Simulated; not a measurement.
# PrSi2Pt: what a guessed cell relaxes into, part 2 of 3

Where does this trial cell of PrSi2Pt go when cell and atoms are let free?

DFT PBE, scalar-relativistic, plane waves, PAW; 4f electrons in the core of a trivalent norm-conserving potential. Earlier steps stand in the parts before.

### 3 Coarse relaxation

Input file input.yaml:

```yaml
crystal:
  lattice:
    - [3.48543475, 0.0, 0.0]
    - [-1.74271738, 3.01847504, 0.0]
    - [0.0, 0.0, 8.44293857]
  atoms:
    - { symbol: Pr, position: [0.0, 0.0, 0.0] }
    - { symbol: Si, position: [0.0, 0.0, 0.22472926] }
    - { symbol: Si, position: [0.0, 0.0, 0.77527074] }
    - { symbol: Pt, position: [0.0, 0.0, 0.5] }
basis:
  ecutwfc: 660
kpoints:
  mp_grid: { grid: [6, 6, 2] }
hamiltonian:
  xc: pbe
  pseudopotentials:
    kind: paw
    paw: { Pr: "pseudopotentials/pbe/nc/lanthanide_3plus/Pr.nc.paw" }
scf:
  occupations: { method: gaussian, width: 0.1 }
  lower_state_search: "off"
output:
  forces: true
  stress: true
  eigenvalues: true
relax:
  adjacent_minimum: "off"
  f_tol: 0.04
  max_steps: 70
  cell: { stress_tol: 0.4 }
```

On the command line:

```console
$ dft run input.yaml --threads 1 --pin off --max-ram 2560MiB --backend cpu --events-out ev --progress --plain --runs-dir out
```

Log:

```text
Warning: RAYON_NUM_THREADS=1 ignored (pool sized by the plan → 1); use --threads N
Pr: read from a norm-conserving record beside PAW files; such a site has no one-centre terms, and under a hybrid no exact exchange with its core (scaled_semilocal), whatever hamiltonian.pseudopotentials.frozen_core_exchange says
Engine: dft, aarch64-unknown-linux-gnu
Pseudopotentials: kind: paw
Pseudopotential: Pr, nc, valence charge 11, recommended cutoff 653.07327 eV (normal), <dir>
Pseudopotential: Si, paw, valence charge 4, recommended cutoff 420 eV (normal), Si.paw
Pseudopotential: Pt, paw, valence charge 18, recommended cutoff 420 eV (normal), Pt.paw
Functional definition: PBE
  parameter kappa = 0.804
  parameter beta = 0.06672455060314922
  exchange = pbe_x(kappa = kappa, mu = beta*pi^2/3)
  correlation = pbe_c(beta = beta)
Crystal: 4 atoms, lattice volume = 88.826 Å³
Basis set: ecut = 660 eV, 3437 PW (Γ), exchange–correlation on 60×60×144 points (8 copies of the dense FFT grid, shifted against one another)
Bands: 23, of which v1, the nominal top of the filled ones, is band 19 counted from 1 (18 counted from 0)
Symmetry: 24 space group operations
Space group: P6/mmm (ITA 191), of the structure as read, at distance tolerance 4.5e-5 Å
k-points: 14 of 72
Non-local potential: Pr, projectors of the file, l = 0: 2, l = 1: 2, l = 2: 2, l = 3: 1
Non-local potential: Si, projectors of the file, l = 0: 2, l = 1: 2, l = 2: 2
Non-local potential: Pt, projectors of the file, l = 0: 3, l = 1: 2, l = 2: 2, l = 3: 1
PAW form: soft (Blöchl's): semilocal exchange-correlation on the pseudo side does not see the compensation charge
PAW one-centre angular grid: Si, 110 points (default); XC on 64 Gauss nodes
PAW one-centre angular grid: Pt, 590 points (default); XC on 64 Gauss nodes
Initial density: superposition of atomic densities (chi_scale 0.1, normalization cell, long waves kept (reshape's long-wave potential 0.57 eV rms))
Initial wavefunctions: pseudopotential atomic-orbital guess
Functional: x = pbe(κ = 0.804, μ = 0.2195149727645171), c = pbe(β = 0.06672455060314922)
SCF iter   1: F=—  HF=-14849.210574 eV  |F-HF|=—  |Δ(HF+E_count)|=         —  Δρ=4.09e-1  dr2=1.04e3  ethr=3.10e-3  ⟨swp⟩=6.9  Hψ=1864  notcnv=0
preconditioner: auto → Kerker (q_TF=auto, 2.358 Å⁻¹)  [metal: Δε(μ)=0.053 eV  Ē_g=7.710 eV  σ=0.100 eV  W_gap=0.29  n_scr=24 (ndim 8)  ℏωp=18.1 eV  f_vac=0.000  D(μ)=3.78/eV (n_scr^D=36)]
SCF iter   2: F=—  HF=-14794.005884 eV  |F-HF|=—  |Δ(HF+E_count)|=    5.52e1  Δρ=1.86e-1  dr2=4.31e1  ethr=3.10e-3  ⟨swp⟩=4.9  Hψ=1188  notcnv=0
SCF iter   3: F=—  HF=-14785.308795 eV  |F-HF|=—  |Δ(HF+E_count)|=    8.70e0  Δρ=8.03e-2  dr2=1.12e1  ethr=3.10e-3  ⟨swp⟩=3.3  Hψ=912  notcnv=0  defer=1
SCF iter   4: F=—  HF=-14784.408738 eV  |F-HF|=—  |Δ(HF+E_count)|=   9.00e-1  Δρ=1.10e-1  dr2=4.51e1  ethr=3.10e-3  ⟨swp⟩=3.4  Hψ=897  notcnv=0  recentre
SCF iter   5: F=—  HF=-14782.788778 eV  |F-HF|=—  |Δ(HF+E_count)|=    1.62e0  Δρ=3.50e-2  dr2=1.22e0  ethr=3.10e-3  ⟨swp⟩=3.5  Hψ=813  notcnv=0  defer=1
SCF iter   6: F=—  HF=-14782.548145 eV  |F-HF|=—  |Δ(HF+E_count)|=   2.41e-1  Δρ=1.84e-2  dr2=3.54e-1  ethr=3.10e-3  ⟨swp⟩=2.3  Hψ=518  notcnv=0
SCF iter   7: F=—  HF=-14782.489045 eV  |F-HF|=—  |Δ(HF+E_count)|=   5.91e-2  Δρ=2.66e-3  dr2=2.02e-2  ethr=9.58e-4  ⟨swp⟩=2.0  Hψ=452  notcnv=0  defer=1
SCF iter   8: F=—  HF=-14782.489718 eV  |F-HF|=—  |Δ(HF+E_count)|=   6.73e-4  Δρ=1.51e-3  dr2=1.07e-2  ethr=5.47e-5  ⟨swp⟩=1.6  Hψ=453  notcnv=0
SCF iter   9: F=—  HF=-14782.489218 eV  |F-HF|=—  |Δ(HF+E_count)|=   5.00e-4  Δρ=1.13e-3  dr2=4.75e-3  ethr=2.90e-5  ⟨swp⟩=1.0  Hψ=322  notcnv=0
SCF iter  10: F=—  HF=-14782.488899 eV  |F-HF|=—  |Δ(HF+E_count)|=   3.19e-4  Δρ=7.50e-4  dr2=1.79e-3  ethr=1.28e-5  ⟨swp⟩=1.0  Hψ=322  notcnv=0
SCF iter  11: F=—  HF=-14782.488710 eV  |F-HF|=—  |Δ(HF+E_count)|=   1.88e-4  Δρ=2.17e-4  dr2=1.40e-4  ethr=4.83e-6  ⟨swp⟩=1.6  Hψ=363  notcnv=0
SCF iter  12: F=—  HF=-14782.488703 eV  |F-HF|=—  |Δ(HF+E_count)|=   7.41e-6  Δρ=1.94e-5  dr2=7.51e-7  ethr=3.78e-7  ⟨swp⟩=2.1  Hψ=381  notcnv=0
SCF iter  13: F=—  HF=-14782.488687 eV  |F-HF|=—  |Δ(HF+E_count)|=   1.66e-5  Δρ=4.31e-6  dr2=1.30e-8  ethr=2.70e-10  ⟨swp⟩=7.6  Hψ=2106  notcnv=0
SCF iter  14: F=-14782.488686 eV  HF=-14782.488686 eV  |F-HF|=2.64e-10  |Δ(HF+E_count)|=  5.11e-10  Δρ=9.32e-7  dr2=7.50e-10  ethr=3.51e-11  ⟨swp⟩=2.1  Hψ=1151  notcnv=0
SCF 1 converged in 14 iterations: F = -14782.488686 eV  dr2 = 7.50e-10
relax step   1: F+E_penalty+E_count = -14782.48868650 eV  Δ(F+E_penalty+E_count) = +0.000e0 eV  max|allowed force component| = 1.926e1 eV/Å  Δτ_max = 0.0000 Å  P = +39.566 GPa  Ω = 88.826 Å³  (14 SCF iters, dr2 threshold 1.00e-7 eV, accepted)
Crystal: 4 atoms, lattice volume = 92.309 Å³
Basis set: ecut = 660 eV, 3583 PW (Γ), exchange–correlation on 60×60×144 points (8 copies of the dense FFT grid, shifted against one another)
Initial density: handed on by an earlier stage of this run
Initial wavefunctions: those handed on with the density
SCF iter   1: F=—  HF=-14790.842831 eV  |F-HF|=—  |Δ(HF+E_count)|=         —  Δρ=4.29e-2  dr2=1.33e1  ethr=3.10e-3  ⟨swp⟩=7.1  Hψ=1693  notcnv=0
preconditioner: auto → Resta (q_TF=auto, 2.343 Å⁻¹)  ε∞=6.7  [insulator: Δε(μ)=0.110 eV  Ē_g=8.398 eV  σ=0.100 eV  W_gap=0.55  n_scr=24 (ndim 8)  ℏωp=20.1 eV  f_vac=0.000  D(μ)=3.96/eV (n_scr^D=36)  ε∞_Penn≈6.7]
SCF iter   2: F=—  HF=-14790.437057 eV  |F-HF|=—  |Δ(HF+E_count)|=   4.06e-1  Δρ=5.81e-2  dr2=1.23e1  ethr=3.10e-3  ⟨swp⟩=3.2  Hψ=621  notcnv=0  defer=5
preconditioner: auto → Kerker (q_TF=auto, 2.343 Å⁻¹)  [metal: Δε(μ)=0.014 eV  Ē_g=8.037 eV  σ=0.100 eV  W_gap=0.08  n_scr=24 (ndim 8)  ℏωp=20.1 eV  f_vac=0.000  D(μ)=8.15/eV (n_scr^D=94)]
SCF iter   3: F=—  HF=-14789.838642 eV  |F-HF|=—  |Δ(HF+E_count)|=   5.98e-1  Δρ=1.60e-2  dr2=2.76e-1  ethr=3.10e-3  ⟨swp⟩=2.7  Hψ=489  notcnv=0  defer=3
SCF iter   4: F=—  HF=-14789.769286 eV  |F-HF|=—  |Δ(HF+E_count)|=   6.94e-2  Δρ=6.90e-3  dr2=7.98e-2  ethr=7.45e-4  ⟨swp⟩=2.9  Hψ=564  notcnv=0  defer=5
SCF iter   5: F=—  HF=-14789.761745 eV  |F-HF|=—  |Δ(HF+E_count)|=   7.54e-3  Δρ=3.76e-3  dr2=2.44e-2  ethr=2.16e-4  ⟨swp⟩=1.3  Hψ=370  notcnv=0  defer=5
SCF iter   6: F=—  HF=-14789.757620 eV  |F-HF|=—  |Δ(HF+E_count)|=   4.12e-3  Δρ=5.50e-4  dr2=1.90e-4  ethr=6.60e-5  ⟨swp⟩=2.2  Hψ=406  notcnv=0  defer=5
SCF iter   7: F=—  HF=-14789.757601 eV  |F-HF|=—  |Δ(HF+E_count)|=   1.89e-5  Δρ=1.35e-4  dr2=2.74e-5  ethr=5.14e-7  ⟨swp⟩=2.1  Hψ=603  notcnv=0  defer=5
SCF iter   8: F=—  HF=-14789.757602 eV  |F-HF|=—  |Δ(HF+E_count)|=   3.16e-7  Δρ=3.30e-5  dr2=1.57e-6  ethr=7.41e-8  ⟨swp⟩=2.6  Hψ=486  notcnv=0  defer=5
SCF iter   9: F=-14789.757602 eV  HF=-14789.757602 eV  |F-HF|=1.38e-7  |Δ(HF+E_count)|=   4.04e-7  Δρ=9.63e-6  dr2=1.91e-7  ethr=1.08e-9  ⟨swp⟩=8.5  Hψ=1461  notcnv=0
SCF 2 converged in 9 iterations: F = -14789.757602 eV  dr2 = 1.91e-7
relax step   2: F+E_penalty+E_count = -14789.75760195 eV  Δ(F+E_penalty+E_count) = -7.269e0 eV  max|allowed force component| = 6.700e0 eV/Å  Δτ_max = 0.1979 Å  P = +18.810 GPa  Ω = 92.309 Å³  energy of the carried Pulay correction = -5.905e-5 eV  (9 SCF iters, dr2 threshold 4.00e-7 eV, accepted)
Crystal: 4 atoms, lattice volume = 92.203 Å³
Basis set: ecut = 660 eV, 3525 PW (Γ), exchange–correlation on 60×60×144 points (8 copies of the dense FFT grid, shifted against one another)
iter 1 solved again at ethr=4.74e-4 eV; its pass at ethr=3.10e-3 eV (dr2=1.75e-1 eV) is discarded
SCF iter   1: F=—  HF=-14792.606102 eV  |F-HF|=—  |Δ(HF+E_count)|=         —  Δρ=1.28e-2  dr2=1.76e-1  ethr=4.74e-4  ⟨swp⟩=1.0  Hψ=2010  notcnv=0
preconditioner: auto → Kerker (q_TF=auto, 2.343 Å⁻¹)  [metal: Δε(μ)=0.093 eV  Ē_g=8.240 eV  σ=0.100 eV  W_gap=0.44  n_scr=24 (ndim 8)  ℏωp=20.1 eV  f_vac=0.000  D(μ)=2.99/eV (n_scr^D=24)]
SCF iter   2: F=—  HF=-14792.567871 eV  |F-HF|=—  |Δ(HF+E_count)|=   3.82e-2  Δρ=7.58e-3  dr2=6.37e-2  ethr=4.74e-4  ⟨swp⟩=1.0  Hψ=322  notcnv=0
SCF iter   3: F=—  HF=-14792.551340 eV  |F-HF|=—  |Δ(HF+E_count)|=   1.65e-2  Δρ=1.02e-3  dr2=1.53e-3  ethr=1.72e-4  ⟨swp⟩=2.2  Hψ=570  notcnv=0
SCF iter   4: F=—  HF=-14792.551309 eV  |F-HF|=—  |Δ(HF+E_count)|=   3.06e-5  Δρ=4.90e-4  dr2=5.66e-4  ethr=4.14e-6  ⟨swp⟩=2.0  Hψ=522  notcnv=0
SCF iter   5: F=—  HF=-14792.551207 eV  |F-HF|=—  |Δ(HF+E_count)|=   1.02e-4  Δρ=1.77e-4  dr2=5.84e-5  ethr=1.53e-6  ⟨swp⟩=2.0  Hψ=433  notcnv=0
SCF iter   6: F=—  HF=-14792.551197 eV  |F-HF|=—  |Δ(HF+E_count)|=   1.08e-5  Δρ=1.13e-4  dr2=4.76e-5  ethr=1.58e-7  ⟨swp⟩=2.5  Hψ=532  notcnv=0
SCF iter   7: F=—  HF=-14792.551193 eV  |F-HF|=—  |Δ(HF+E_count)|=   3.50e-6  Δρ=3.23e-5  dr2=4.98e-6  ethr=1.29e-7  ⟨swp⟩=1.1  Hψ=323  notcnv=0
SCF iter   8: F=-14792.551193 eV  HF=-14792.551193 eV  |F-HF|=5.31e-8  |Δ(HF+E_count)|=   4.48e-7  Δρ=5.85e-6  dr2=8.53e-8  ethr=1.08e-9  ⟨swp⟩=4.3  Hψ=1288  notcnv=0
SCF 3 converged in 8 iterations: F = -14792.551193 eV  dr2 = 8.53e-8
relax step   3: F+E_penalty+E_count = -14792.55119258 eV  Δ(F+E_penalty+E_count) = -2.794e0 eV  max|allowed force component| = 3.124e0 eV/Å  Δτ_max = 0.0888 Å  P = +11.390 GPa  Ω = 92.203 Å³  energy of the carried Pulay correction = -5.729e-5 eV  (8 SCF iters, dr2 threshold 4.00e-7 eV, accepted)
[... from here on, the SCF cycles and remarks between the steps are left out ...]
relax step   4: F+E_penalty+E_count = -14794.10108725 eV  Δ(F+E_penalty+E_count) = -1.550e0 eV  max|allowed force component| = 1.324e0 eV/Å  Δτ_max = 0.0660 Å  P = +5.110 GPa  Ω = 92.666 Å³  energy of the carried Pulay correction = -6.498e-5 eV  (7 SCF iters, dr2 threshold 4.00e-7 eV, accepted)
relax step   5: F+E_penalty+E_count = -14795.08364862 eV  Δ(F+E_penalty+E_count) = -9.826e-1 eV  max|allowed force component| = 4.008e-1 eV/Å  Δτ_max = 0.0516 Å  P = +1.576 GPa  Ω = 89.126 Å³  energy of the carried Pulay correction = -5.176e-6 eV  (8 SCF iters, dr2 threshold 4.00e-7 eV, accepted)
relax step   6: F+E_penalty+E_count = -14795.38290563 eV  Δ(F+E_penalty+E_count) = -2.993e-1 eV  max|allowed force component| = 2.641e-2 eV/Å  Δτ_max = 0.0317 Å  P = +3.906 GPa  Ω = 82.096 Å³  energy of the carried Pulay correction = +1.209e-4 eV  (8 SCF iters, dr2 threshold 4.00e-7 eV, accepted)
relax step   7: F+E_penalty+E_count = -14795.40853703 eV  Δ(F+E_penalty+E_count) = -2.563e-2 eV  max|allowed force component| = 2.366e-2 eV/Å  Δτ_max = 0.0361 Å  P = -2.132 GPa  Ω = 88.135 Å³  energy of the carried Pulay correction = +1.198e-5 eV  (9 SCF iters, dr2 threshold 4.00e-7 eV, accepted)
relax step   8: F+E_penalty+E_count = -14795.43128011 eV  Δ(F+E_penalty+E_count) = -2.274e-2 eV  max|allowed force component| = 3.265e-2 eV/Å  Δτ_max = 0.0218 Å  P = +0.150 GPa  Ω = 85.593 Å³  energy of the carried Pulay correction = +5.691e-5 eV  (10 SCF iters, dr2 threshold 4.00e-7 eV, accepted)
relax step   9: F+E_penalty+E_count = -14795.43169377 eV  Δ(F+E_penalty+E_count) = -4.137e-4 eV  max|allowed force component| = 3.731e-4 eV/Å  Δτ_max = 0.0037 Å  P = +0.005 GPa  Ω = 85.743 Å³  energy of the carried Pulay correction = +5.422e-5 eV  (6 SCF iters, dr2 threshold 4.00e-7 eV, accepted)
relax step  10: F+E_penalty+E_count = -14795.44492724 eV  Δ(F+E_penalty+E_count) = -1.323e-2 eV  max|allowed force component| = 8.544e-5 eV/Å  Δτ_max = 0.0000 Å  P = +0.203 GPa  Ω = 85.743 Å³  stress off target by 5.67e-1 GPa  SCF on the basis re-selected at this cell (its energy is not comparable with the rows above)  (6 SCF iters)
relax step  11: F+E_penalty+E_count = -14795.44522095 eV  Δ(F+E_penalty+E_count) = -2.937e-4 eV  max|allowed force component| = 1.867e-3 eV/Å  Δτ_max = 0.0017 Å  P = +0.008 GPa  Ω = 85.907 Å³  energy of the carried Pulay correction = -2.468e-6 eV  (6 SCF iters, dr2 threshold 4.00e-7 eV, accepted)
iter 1 solved again at ethr=1.62e-7 eV; its pass at ethr=3.10e-3 eV (dr2=5.99e-5 eV) is discarded
SCF iter   1: F=—  HF=-14795.445230 eV  |F-HF|=—  |Δ(HF+E_count)|=         —  Δρ=1.66e-5  dr2=2.86e-8  ethr=1.62e-7  ⟨swp⟩=3.0  Hψ=2337  notcnv=0
eigensolver tolerance schedule: the retry pair's looser diagonalisation over-reported the residual by 2093.71 of it (diagonalisation noise at 0.12 of the residual, at the tolerance the schedule requests for it); recorded, not acted on — ethr = c·dr2/N_el stays at c = 1.0e-1
preconditioner: auto → none  [insulator: Δε(μ)=0.211 eV  Ē_g=8.528 eV  σ=0.100 eV  W_gap=0.65  n_scr=12 (ndim 8)  ℏωp=20.8 eV  f_vac=0.000  D(μ)=2.05/eV (n_scr^D=6)  ε∞_Penn≈7.0]
SCF iter   2: F=—  HF=-14795.445223 eV  |F-HF|=—  |Δ(HF+E_count)|=   6.90e-6  Δρ=8.43e-6  dr2=6.24e-8  ethr=7.73e-11  ⟨swp⟩=2.9  Hψ=615  notcnv=0
SCF iter   3: F=—  HF=-14795.445223 eV  |F-HF|=—  |Δ(HF+E_count)|=   1.63e-7  Δρ=6.30e-6  dr2=7.33e-9  ethr=7.73e-11  ⟨swp⟩=1.9  Hψ=401  notcnv=0
iter 4 did not close the SCF: its close was put off for the readings that it lacked (scf_convergence_deferred on its scf_iter line)
SCF iter   4: F=-14795.445223 eV  HF=-14795.445223 eV  |F-HF|=2.64e-8  |Δ(HF+E_count)|=   2.06e-7  Δρ=2.14e-6  dr2=6.92e-10  ethr=1.98e-11  ⟨swp⟩=1.3  Hψ=338  notcnv=0
iter 5 did not close the SCF: its close was put off for the readings that it lacked (scf_convergence_deferred on its scf_iter line)
SCF iter   5: F=-14795.445223 eV  HF=-14795.445223 eV  |F-HF|=3.93e-10  |Δ(HF+E_count)|=   2.64e-8  Δρ=2.80e-7  dr2=1.97e-11  ethr=1.87e-12  ⟨swp⟩=1.7  Hψ=340  notcnv=0
SCF iter   6: F=-14795.445223 eV  HF=-14795.445223 eV  |F-HF|=7.28e-12  |Δ(HF+E_count)|=  4.00e-10  Δρ=2.64e-8  dr2=2.61e-13  ethr=1.00e-12  ⟨swp⟩=2.2  Hψ=909  notcnv=0
SCF 12 converged in 6 iterations: F = -14795.445223 eV  dr2 = 2.61e-13
relax step  12: F+E_penalty+E_count = -14795.44522333 eV  Δ(F+E_penalty+E_count) = -2.376e-6 eV  max|allowed force component| = 1.852e-3 eV/Å  Δτ_max = 0.0000 Å  P = +0.008 GPa  Ω = 85.907 Å³  stress off target by 2.08e-2 GPa  SCF on the basis re-selected at this cell (its energy is not comparable with the rows above)  (6 SCF iters)
basis re-selected at this cell: Δ(F+E_penalty+E_count) = -2.376e-6 eV, ΔP = +0.000 GPa vs the last step (what re-selecting the basis moved, of the pressure what is left beyond the Pulay correction that the steps carried, after the strain that the cell walked since its last selection, with what the two solves' SCF thresholds leave and, on support functions, any second-order correction that the steps lacked; it is no measure of the basis error at this ecutwfc). This SCF's stress stands 2.08e-2 GPa from its target on what of the cell is left free (relax.cell.stress_tol is 4.00e-1 GPa) and its largest allowed force component is 1.85e-3 eV/Å (relax.f_tol is 4.00e-2 eV/Å): within both
SCF converged after 6 iterations
Free energy (F): -14795.445223 eV
Harris-Foulkes:  -14795.445223 eV  (|F-HF|=7.28e-12)
Internal energy: -14795.434978 eV  (E = F + TS)
E sigma→0 (E₀):  -14795.440100 eV
Entropy (-TS):   -0.010246 eV (-2.561 meV/atom)
Fermi energy:    11.482459 eV
--- Per-component energies (eV) ---
  E_band       = -337.417121
  E_kinetic    = 952.562019
  E_local      = -4067.417653  (includes V_loc(G=0)·N_el)
  E_nonlocal   = 313.990388
  E_hartree    = 1663.161725
  E_xc         = -605.693150
  E_vxc        = -570.917298  (∫ρ·V_xc dr)
  E_paw        = -10477.859278  (= ΣΔE_a)
  E_vpaw       = -291.958090  (= ΣTr[D̂ρ^β])
  E_aug_tail   = 0.000058  (compensation charges beyond the density's cutoff)
  E_ewald      = -2574.179086
  E_smearing   = -0.010246  (= −TS)
  E_closure    = 0.000000  (closes the sum)
  Σ components = -14795.445223   (vs F -14795.445223, Δ=0.00e0)
--- Forces (eV/Å), atoms counted from 1 ---
  atom   1  Pr     0.00000000    -0.00000000     0.00000000
  atom   2  Si    -0.00000000     0.00000000     0.00185158
  atom   3  Si     0.00000000     0.00000000    -0.00185158
  atom   4  Pt    -0.00000000    -0.00000000     0.00000000
  max |Σ_I F_I| component: 2.03e-27 eV/Å
--- Stress (GPa, compression-positive) ---
        0.001965       0.000000      -0.000000
        0.000000       0.001965      -0.000000
       -0.000000      -0.000000       0.020832
  P = ⅓ Tr σ = 0.0083 GPa (0.083 kbar)
--- Band table (eV; the first three rows and the last of 14) ---
  k-point 0: bands = ["-86.5898", "-41.1287", "-40.6062", "-40.6062", "-24.8348", "-6.9481", "-4.7731", "-4.7731", "0.9666", "1.9647", "5.5607", "6.6585", "9.0162", "9.0162", "9.2003", "9.5780", "9.5780", "9.9829", "12.5968", "13.7674", "13.7674", "17.4200", "17.4200"]
  k-point 1: bands = ["-86.5898", "-41.1287", "-40.6062", "-40.6062", "-24.8348", "-6.9483", "-4.7731", "-4.7731", "1.1438", "1.6699", "5.9585", "7.0001", "7.9721", "9.0162", "9.0162", "9.5781", "9.5781", "10.0238", "13.7673", "13.7673", "14.5936", "15.4992", "17.2537"]
  k-point 2: bands = ["-86.5887", "-41.1256", "-40.6339", "-40.6133", "-24.6688", "-6.7722", "-5.8460", "-5.0087", "1.4960", "2.4658", "6.1971", "6.9772", "8.6583", "8.7730", "9.4554", "9.4626", "10.0733", "11.0842", "12.7466", "13.1341", "14.3754", "15.1181", "15.5742"]
  k-point 13: bands = ["-86.5847", "-41.1146", "-40.6841", "-40.6841", "-24.0258", "-7.4825", "-7.4825", "-6.0880", "4.8636", "6.4806", "7.4614", "7.4614", "8.2927", "8.2927", "9.5851", "9.6815", "9.6815", "10.6964", "10.6964", "11.6641", "12.5309", "12.5309", "13.3424"]
--- Relaxed structure (10 steps of the walk, 10 accepted, 2 SCFs on fresh bases) ---
  F+E_penalty+E_count = -14795.44522333 eV   max|allowed force component| = 1.852e-3 eV/Å   (the final SCF, on the basis selected at the relaxed cell)
  cell:  # Å, volume = 85.9066 Å³
    - [3.0657891997618076, 2.5391870783341612e-9, 0.0]
    - [-1.5328946020799044, 2.6550513283720973, 0.0]
    - [0.0, 0.0, 10.553855867693818]
  atoms:
    - { symbol: Pr, position: [-9.864042867162646e-36, -3.3232443108117325e-36, -1.0273220997608226e-18] }
    - { symbol: Si, position: [2.292371190261324e-36, 6.023152144200784e-36, 0.278716412596017] }
    - { symbol: Si, position: [2.0711211120443246e-35, 6.023152127049967e-36, 0.7212835874039832] }
    - { symbol: Pt, position: [-1.313953944354192e-35, -8.723059960439019e-36, 0.5000000000000002] }
```

Wall time 89 s (1 thread of Arm Neoverse N1, shared host); peak memory 0.39 GiB.

Step by step:

| step | E - E(step 1) (eV/cell) | largest force component (eV/Å) | pressure (GPa) | volume (Å³) |
| --- | --- | --- | --- | --- |
| 1 | 0.0000 | 19.2647 | 39.57 | 88.83 |
| 2 | -7.2689 | 6.7004 | 18.81 | 92.31 |
| 3 | -10.0625 | 3.1238 | 11.39 | 92.20 |
| 4 | -11.6124 | 1.3240 | 5.11 | 92.67 |
| 5 | -12.5950 | 0.4008 | 1.58 | 89.13 |
| 6 | -12.8942 | 0.0264 | 3.91 | 82.10 |
| 7 | -12.9199 | 0.0237 | -2.13 | 88.14 |
| 8 | -12.9426 | 0.0327 | 0.15 | 85.59 |
| 9 | -12.9430 | 0.0004 | 0.01 | 85.74 |
| 10 | -12.9562 | 0.0001 | 0.20 | 85.74 |
| 11 | -12.9565 | 0.0019 | 0.01 | 85.91 |
| 12 | -12.9565 | 0.0019 | 0.01 | 85.91 |

Step 1 is the start. Steps 10, 12 each repeat the geometry before them on a plane-wave basis chosen anew, so the energy can jump there without any move.

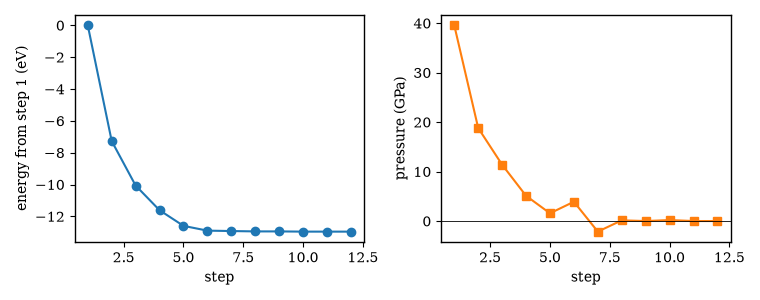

Energy and pressure along the relaxation.

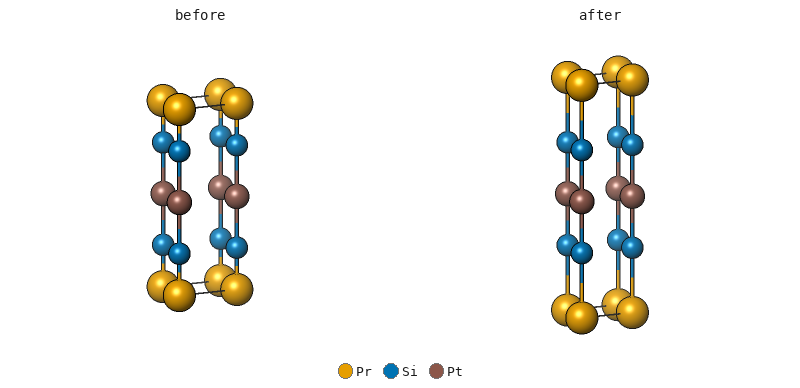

The structure before (left) and after (right) the relaxation, drawn at the same scale.

|  | before | after | change |
| --- | --- | --- | --- |
| a (Å) | 3.485 | 3.066 | -12.0 % |
| b (Å) | 3.485 | 3.066 | -12.0 % |
| c (Å) | 8.443 | 10.554 | +25.0 % |
| volume (Å³/atom) | 22.21 | 21.48 | -3.3 % |
| shortest distance (Å) | 1.897 | 2.335 | +23.1 % |
| space group (0.01 Å) | P6/mmm | P6/mmm | same |

Forces and stress were held to the start's 24 operations: a distortion of lower symmetry was not tested.

(Part 2 of 3 ends here.)
